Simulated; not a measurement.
## Phonon-limited resistivity of Ir-Rh-Ir stack of (111) layers

The plan: relax Ir-Rh-Ir stack of (111) layers, check its phonons, and, if the lattice is stable, compute its Eliashberg function and ρ(T).

Program: an electronic-structure code. Level of theory: DFT PBEsol, scalar-relativistic, plane waves, PAW; PAW set soft_1. Results are calculated unless marked as measured.

**1. The structure**

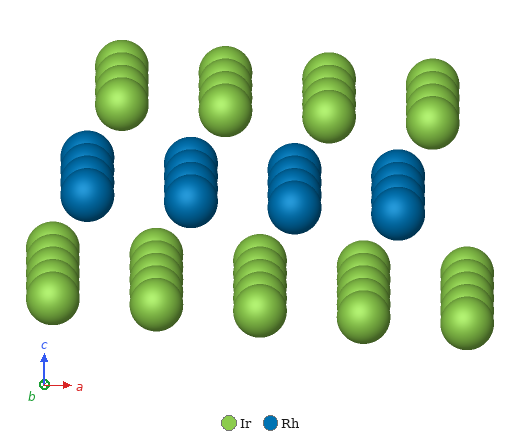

The cell as given, nearly edge on (iridium green, rhodium blue). 4×4×1 cells are drawn. Some periodic images of atoms are drawn too.

The cell holds 3 atoms: 2 Ir and 1 Rh. Its edges and angles: a = 2.687 Å, b = 2.687 Å, c = 15.388 Å, α = 90.0°, β = 90.0°, γ = 120.0°. Vacuum lies along c.

**2. Quick single point**

One cheap point first: pressure, gap and cost.

The input, input.yaml:

```yaml
crystal:
  lattice:
    - [2.68701, 0.0, 0.0]
    - [-1.3435, 2.32702, 0.0]
    - [0.0, 0.0, 15.38786]
  atoms:
    - { symbol: Ir, position: [0.0, 0.0, 0.35742457] }
    - { symbol: Rh, position: [0.33333333, 0.66666667, 0.5] }
    - { symbol: Ir, position: [0.66666667, 0.33333333, 0.64257543] }
  periodic: [true, true, false]
kpoints:
  mp_grid: { grid: [9, 9, 1] }
hamiltonian:
  xc: pbesol
  pseudopotentials: { kind: paw, paw: { folder: soft_1 }, xc_functional: pbe }
scf:
  occupations: { method: gaussian, width: 0.1 }
output:
  forces: true
  stress: true
  eigenvalues: true
```

Command:

```
> dft run input.yaml --threads 4 --pin off --max-ram 12288MiB --backend cpu --events-out ev --progress --plain --runs-dir out
```

Numbers of over 12 decimals in the logs are rounded to 6 here.

The program printed:

```text
[the first part of the log is left out]
Entropy (-TS):   -0.031040 eV (-10.347 meV/atom)
Fermi energy:    -5.473784 eV
--- Per-component energies (eV) ---
  E_band       = -1772.017495
  E_kinetic    = 1612.342161
  E_local      = -230592.570526  (includes V_loc(G=0)·N_el)
  E_nonlocal   = 687.199535
  E_hartree    = 114068.660842
  E_xc         = -655.261635
  E_vxc        = -760.820753  (∫ρ·V_xc dr)
  E_paw        = -21800.079423  (= ΣΔE_a)
  E_vpaw       = -855.428087  (= ΣTr[D̂ρ^β])
  E_aug_tail   = 0.000801  (compensation charges beyond the density's cutoff)
  E_ewald      = 106741.308243
  E_core_change = 0.806897  (= ΣΔE_core)
  E_smearing   = -0.031040  (= −TS)
  E_closure    = -0.000000  (closes the sum)
  Σ components = -29937.624148   (vs F -29937.624148, Δ=0.00e0)
--- Forces (eV/Å), atoms counted from 1 ---
  atom   1  Ir     0.00000000    -0.00000000     0.47370538
  atom   2  Rh     0.00000000    -0.00000000     0.00000000
  atom   3  Ir    -0.00000000    -0.00000000    -0.47370538
  max |Σ_I F_I| component: 3.47e-18 eV/Å
--- 2D stress c σ (N/m, compression-positive) ---
      -10.308036       0.000000       0.000000
        0.000000     -10.308036       0.000000
        0.000000       0.000000       0.000000
  P = ½ c Tr σ = -10.3080 N/m
--- Band table (eV; the first three rows and the last of 12) ---
  k-point 0: bands = ["-97.9520", "-97.9520", "-84.5359", "-54.6404", "-54.6049", "-54.4463", "-54.4463", "-54.4458", "-54.4458", "-52.4622", "-52.1050", "-52.1050", "-14.5737", "-13.7307", "-12.2465", "-9.0958", "-8.8614", "-8.8191", "-8.8191", "-8.6408", "-8.6408", "-8.4546", "-8.4546", "-6.6179", "-6.6179", "-6.5049", "-5.6004", "-5.6004", "-5.0738", "-4.8667", "-4.8667"]
  k-point 1: bands = ["-97.9461", "-97.9461", "-84.5271", "-54.6270", "-54.5955", "-54.5267", "-54.5262", "-54.4656", "-54.4650", "-52.4554", "-52.1717", "-52.1211", "-14.0897", "-13.2212", "-11.8507", "-9.4103", "-9.2025", "-9.1101", "-8.5988", "-8.4663", "-8.4606", "-8.3892", "-8.0447", "-7.3602", "-6.7378", "-6.7136", "-6.4579", "-5.6256", "-4.8761", "-4.6447", "-3.0114"]
  k-point 2: bands = ["-97.9312", "-97.9312", "-84.5045", "-54.7313", "-54.7260", "-54.5896", "-54.5715", "-54.5142", "-54.5132", "-52.4389", "-52.3384", "-52.1615", "-12.9291", "-12.1462", "-11.1049", "-10.2577", "-9.6664", "-9.1020", "-8.9585", "-8.5609", "-8.0476", "-8.0271", "-7.5602", "-7.2949", "-6.8996", "-6.5314", "-6.1693", "-5.7420", "-4.8806", "-3.4047", "-1.0329"]
  k-point 11: bands = ["-97.8952", "-97.8952", "-84.4500", "-54.9238", "-54.9143", "-54.9138", "-54.9138", "-54.5094", "-54.5094", "-52.4962", "-52.4962", "-52.4005", "-10.7579", "-10.7579", "-10.7521", "-9.8594", "-9.8594", "-9.1120", "-8.6149", "-8.6149", "-8.5851", "-8.5451", "-6.8725", "-6.8725", "-5.4288", "-5.4288", "-5.3183", "0.5567", "0.5567", "2.0215", "2.5829"]
```

It took 1.9 s on 4 threads of Arm Neoverse V2, shared host; peak memory 0.52 GiB.

This step gave:

```
metallic on mesh  : yes
gap on the k-mesh : 0 eV
```

**3. Relaxing cell and atoms**

The structure is brought to rest under this functional.

Edit input.yaml of step 2 so:

```diff
@@ -11,3 +11,3 @@
 kpoints:
-  mp_grid: { grid: [9, 9, 1] }
+  mp_grid: { grid: [12, 12, 1] }
 hamiltonian:
@@ -21 +21,6 @@
   eigenvalues: true
+relax:
+  adjacent_minimum: "off"
+  f_tol: 0.005
+  max_steps: 80
+  cell: { stress_2d_tol: 0.02 }
```

The program printed:

```text
Warning: crystal.periodic: the lattice vector that does not repeat stood 0.000° off the slab's normal, 15.388 Å along it as the deck builds it. The run solves the slab on a vector along the normal, 32.576 Å long, with every atom where it was (on the deck's vector they left 11.00 Å outside them, and the widest stretch free of ions among them is 2.19 Å). A fractional position that the run reports is one of the run's ce [...]
crystal.periodic: the lattice vector that does not repeat stood 0.000° off the slab's normal, 15.388 Å along it as the deck builds it. The run solves the slab on a vector along the normal, 32.576 Å long, with every atom where it was (on the deck's vector they left 11.00 Å outside them, and the widest stretch free of ions among them is 2.19 Å). A fractional position that the run reports is one of the run's cell, which [...]
[...]
Crystal: 3 atoms, lattice volume = 203.687 Å³
Basis set: ecut = 420 eV, 4027 PW (Γ), exchange–correlation on 36×36×450 points (8 copies of the dense FFT grid, shifted against one another)
Bands: 31, of which v1, the nominal top of the filled ones, is band 26 counted from 1 (25 counted from 0)
Symmetry: 12 space group operations
[...]
k-points: 19 of 144
[...]
SCF iter   1: F=—  HF=-29939.391358 eV  |F-HF|=—  |Δ(HF+E_count)|=         —  Δρ=6.31e-2  dr2=1.54e1  ethr=3.10e-3  ⟨swp⟩=15.2  Hψ=4831  notcnv=0
[...]
SCF iter  11: F=-29937.631807 eV  HF=-29937.631807 eV  |F-HF|=8.14e-9  |Δ(HF+E_count)|=   8.39e-9  Δρ=2.61e-6  dr2=1.70e-8  ethr=1.96e-10  ⟨swp⟩=17.7  Hψ=4045  notcnv=0
SCF 1 converged in 11 iterations: F = -29937.631807 eV  dr2 = 1.70e-8
[...]
relax step   1: F+E_penalty+E_count = -29937.63180741 eV  Δ(F+E_penalty+E_count) = +0.000e0 eV  max|allowed force component| = 5.194e-1 eV/Å  Δτ_max = 0.0000 Å  P = -10.281 N/m  Ω = 203.687 Å³  fix = [c, alpha, beta]  reactions: c +0.000 N/m  (11 SCF iters, dr2 threshold 1.00e-7 eV, accepted)
Crystal: 3 atoms, lattice volume = 191.180 Å³
Basis set: ecut = 420 eV, 3823 PW (Γ), exchange–correlation on 36×36×450 points (8 copies of the dense FFT grid, shifted against one another)
[...]
iter 1 solved again at ethr=6.51e-5 eV; its pass at ethr=3.10e-3 eV (dr2=3.32e-2 eV) is discarded
[...]
SCF iter   8: F=-29937.584021 eV  HF=-29937.584021 eV  |F-HF|=7.91e-8  |Δ(HF+E_count)|=   6.06e-7  Δρ=4.88e-6  dr2=3.45e-8  ethr=5.88e-10  ⟨swp⟩=12.9  Hψ=4704  notcnv=0
SCF 2 converged in 8 iterations: F = -29937.584021 eV  dr2 = 3.45e-8
relax step   2: F+E_penalty+E_count = -29937.58402075 eV  Δ(F+E_penalty+E_count) = +4.779e-2 eV  max|allowed force component| = 9.719e-1 eV/Å  Δτ_max = 0.0747 Å  P = +14.155 N/m  Ω = 191.180 Å³  energy of the carried Pulay correction = +1.407e-3 eV  fix = [c, alpha, beta]  (8 SCF iters, dr2 threshold 3.00e-7 eV, rejected (line search))
Crystal: 3 atoms, lattice volume = 198.087 Å³
Basis set: ecut = 420 eV, 3955 PW (Γ), exchange–correlation on 36×36×450 points (8 copies of the dense FFT grid, shifted against one another)
[...]
SCF iter  12: F=-29937.709445 eV  HF=-29937.709445 eV  |F-HF|=1.42e-10  |Δ(HF+E_count)|=  3.46e-10  Δρ=1.69e-8  dr2=5.47e-13  ethr=1.00e-12  ⟨swp⟩=14.9  Hψ=4717  notcnv=0
SCF 3 converged in 12 iterations: F = -29937.709445 eV  dr2 = 5.47e-13
relax step   3: F+E_penalty+E_count = -29937.70944550 eV  Δ(F+E_penalty+E_count) = -7.764e-2 eV  max|allowed force component| = 4.231e-2 eV/Å  Δτ_max = 0.0230 Å  P = -1.297 N/m  Ω = 198.087 Å³  energy of the carried Pulay correction = +6.192e-4 eV  fix = [c, alpha, beta]  reactions: c -0.000 N/m  (12 SCF iters, accepted)
[...]
relax step   4: F+E_penalty+E_count = -29937.71054425 eV  Δ(F+E_penalty+E_count) = -1.099e-3 eV  max|allowed force component| = 7.178e-3 eV/Å  Δτ_max = 0.0010 Å  P = +0.028 N/m  Ω = 197.291 Å³  energy of the carried Pulay correction = +7.087e-4 eV  fix = [c, alpha, beta]  reactions: c +0.000 N/m  (6 SCF iters, dr2 threshold 3.00e-7 eV, accepted)
[...]
relax step   5: F+E_penalty+E_count = -29937.71054943 eV  Δ(F+E_penalty+E_count) = -5.181e-6 eV  max|allowed force component| = 2.800e-5 eV/Å  Δτ_max = 0.0007 Å  P = -0.001 N/m  Ω = 197.288 Å³  energy of the carried Pulay correction = +7.091e-4 eV  fix = [c, alpha, beta]  reactions: c -0.000 N/m  (6 SCF iters, dr2 threshold 3.22e-9 eV, accepted)
[...]
SCF iter   8: F=-29937.709743 eV  HF=-29937.709743 eV  |F-HF|=1.96e-10  |Δ(HF+E_count)|=  1.46e-11  Δρ=1.74e-8  dr2=8.30e-13  ethr=1.00e-12  ⟨swp⟩=16.2  Hψ=4818  notcnv=0
SCF 6 converged in 8 iterations: F = -29937.709743 eV  dr2 = 8.30e-13
relax step   6: F+E_penalty+E_count = -29937.70974313 eV  Δ(F+E_penalty+E_count) = +8.063e-4 eV  max|allowed force component| = 2.200e-4 eV/Å  Δτ_max = 0.0000 Å  P = +0.010 N/m  Ω = 197.288 Å³  fix = [c, alpha, beta]  reactions: c +0.000 N/m  stress off target by 1.05e-2 N/m on what of the cell is left free  SCF on the basis re-selected at this cell (its energy is not comparable with the rows above)  (8 SCF iters)
basis re-selected at this cell: Δ(F+E_penalty+E_count) = +8.063e-4 eV, ΔP = +0.012 N/m vs the last step (what re-selecting the basis moved, of the pressure what is left beyond the Pulay correction that the steps carried, after the strain that the cell walked since its last selection, with what the two solves' SCF thresholds leave and, on support functions, any second-order correction that the steps lacked; it is no m [...]
SCF converged after 8 iterations
Free energy (F): -29937.709743 eV
[...]
Internal energy: -29937.684182 eV  (E = F + TS)
E sigma→0 (E₀):  -29937.696963 eV
Entropy (-TS):   -0.025561 eV (-8.520 meV/atom)
Fermi energy:    -5.485294 eV
[...]
--- Forces (eV/Å), atoms counted from 1 ---
  atom   1  Ir     0.00000000    -0.00000000    -0.00021999
  atom   2  Rh     0.00000000     0.00000000     0.00000000
  atom   3  Ir    -0.00000000     0.00000000     0.00021999
  max |Σ_I F_I| component: 2.31e-18 eV/Å
--- 2D stress c σ (N/m, compression-positive) ---
        0.010487      -0.000000       0.000000
       -0.000000       0.010487      -0.000000
        0.000000      -0.000000       0.000000
  P = ½ c Tr σ = 0.0105 N/m
--- Band table (eV; the first three rows and the last of 19) ---
  k-point 0: bands = [... 22 lower, -8.6243, -6.6743, -6.6743, -6.6263, -5.5665, -5.5665, -5.1885, -4.8014, ... 1 higher]
  k-point 1: bands = [... 22 lower, -8.3759, -7.2318, -6.7595, -6.6785, -6.3221, -5.5802, -4.9222, -4.8096, ... 1 higher]
  k-point 2: bands = [... 22 lower, -7.8821, -7.6572, -7.3443, -6.8166, -6.4634, -5.6585, -4.8204, -3.9690, ... 1 higher]
  k-point 18: bands = [... 22 lower, -6.9906, -6.9906, -5.4155, -5.4155, -5.3043, 0.8854, 0.8854, 2.3543, ... 1 higher]
--- Relaxed structure (5 steps of the walk, 4 accepted, 1 SCFs on fresh bases) ---
  F+E_penalty+E_count = -29937.70974313 eV   max|allowed force component| = 2.200e-4 eV/Å   (the final SCF, on the basis selected at the relaxed cell)
  cell:  # Å, volume = 197.2877 Å³
    - [2.644464, -2.841041696473059e-6, 0]
    - [-1.322229, 2.290174, 0]
    - [0, 0, 32.575723]
  atoms:
    - { symbol: Ir, position: [0, 0, 0.169554] }
    - { symbol: Rh, position: [0.333333, 0.666667, 0.236186] }
    - { symbol: Ir, position: [0.666667, 0.333333, 0.302818] }
```

Wall time 16 s (4 threads); peak memory 0.56 GiB; 62 s of CPU time.

Relaxation path:

| step | energy less that of the first step (eV) | largest force component (eV/Å) | volume (Å³) |
| --- | --- | --- | --- |
| 1 | 0.0000 | 0.5194 | 203.69 |
| 2 | 0.0478 | 0.9719 | 191.18 |
| 3 | -0.0776 | 0.0423 | 198.09 |
| 4 | -0.0787 | 0.0072 | 197.29 |
| 5 | -0.0787 | 0.0000 | 197.29 |
| 6* | -0.0779 | 0.0002 | 197.29 |

Relaxation steps marked * repeat the geometry before them on a plane-wave basis chosen anew for their cell, so energy and pressure can jump there. Relaxation step 2 was tried and not accepted.

Forces are held to the 12 operations that the run works with; a distortion that breaks them can't arise in this run.

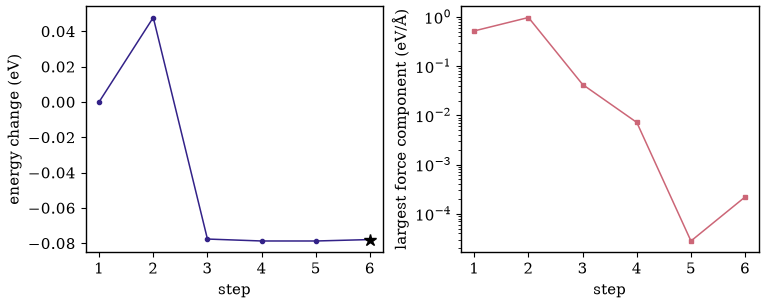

Energy and largest force along the relaxation. Stars mark steps on a basis chosen anew.

| cell as run | before | after | change |
| --- | --- | --- | --- |
| a (Å) | 2.687 | 2.644 | -1.6 % |
| b (Å) | 2.687 | 2.644 | -1.6 % |

The atoms that moved most (Å, along periodic axes as changes of fractional coordinates times the final cell, across vacuum about the mean position):

| atom | dx | dy | dz | length |
| --- | --- | --- | --- | --- |
| Ir3 | 0.000 | 0.000 | -0.023 | 0.023 |
| Ir1 | 0.000 | 0.000 | 0.023 | 0.023 |

Final coordinates:

```xyz
3
Lattice="2.6445 0.0000 0.0000 -1.3222 2.2902 0.0000 0.0000 0.0000 32.5757" Properties=species:S:1:pos:R:3
Ir    0.0000    0.0000    5.5233
Rh    0.0000    1.5268    7.6939
Ir    1.3222    0.7634    9.8645
```

The relaxation ends with a largest force component of 2.2e-4 eV/Å.

**4. Tight relaxation**

Residual forces and stress shift phonon frequencies, so the cell is relaxed again, with tight thresholds and the mesh and smearing of this input.

input.yaml, the sections that differ from step 3:

```yaml
crystal:
  lattice:
    - [2.6444637259, -2.841e-06, 0.0]
    - [-1.3222294025, 2.2901741865, 0.0]
    - [0.0, 0.0, 32.5757230251]
  atoms:
    - { symbol: Ir, position: [0.0, 0.0, 0.1695538668] }
    - { symbol: Rh, position: [0.3333333333, 0.6666666667, 0.2361860086] }
    - { symbol: Ir, position: [0.6666666667, 0.3333333333, 0.3028181505] }
  periodic: [true, true, false]
scf:
  occupations: { method: methfessel_paxton, width: 0.2 }
relax:
  adjacent_minimum: "off"
  f_tol: 0.001
  max_steps: 60
  cell: { stress_2d_tol: 0.002 }
# kpoints, hamiltonian, output: as in step 3
```

The program printed:

```text
[the first part of the log is left out]
  E_paw        = -21800.507360  (= ΣΔE_a)
  E_vpaw       = -856.045645  (= ΣTr[D̂ρ^β])
  E_aug_tail   = 0.000676  (compensation charges beyond the density's cutoff)
  E_ewald      = 110758.757111
  E_core_change = 0.806897  (= ΣΔE_core)
  E_smearing   = -0.000307  (= −TS)
  E_closure    = -0.000000  (closes the sum)
  Σ components = -29937.698412   (vs F -29937.698412, Δ=0.00e0)
[...]
--- 2D stress c σ (N/m, compression-positive) ---
       -0.000098       0.000000       0.000000
       -0.000000      -0.000098      -0.000000
        0.000000      -0.000000      -0.000000
  P = ½ c Tr σ = -0.0001 N/m
--- Band table (eV; the first three rows and the last of 19) ---
[...]
--- Relaxed structure (5 steps of the walk, 5 accepted, 1 SCFs on fresh bases) ---
[...]
cell:  # Å, volume = 197.3491 Å³
    - [2.644876, -2.8414839392410686e-6, 0]
    - [-1.322435, 2.290531, 0]
    - [0, 0, 32.5757230251]
  atoms:
    - { symbol: Ir, position: [0, 0, 0.169602] }
    - { symbol: Rh, position: [0.333333, 0.666667, 0.236186] }
    - { symbol: Ir, position: [0.666667, 0.333333, 0.302770] }
```

It took 14 s on 4 threads; peak memory 0.56 GiB; 53 s of CPU time.

Little changed from the start: no atom moved by 0.005 Å and no cell edge by 0.1 %.

(Continued in part 2 of 3.)

[Logs are printed without paths, hosts, clocks, repeated set-up lines and the standing remarks that a program may print on its own settings, such as how far it seeks lower states.]

[Hosts, paths, dates, database ids (printed as entryN), source tags and the programs' standing remarks are cut or masked in the printed files.]
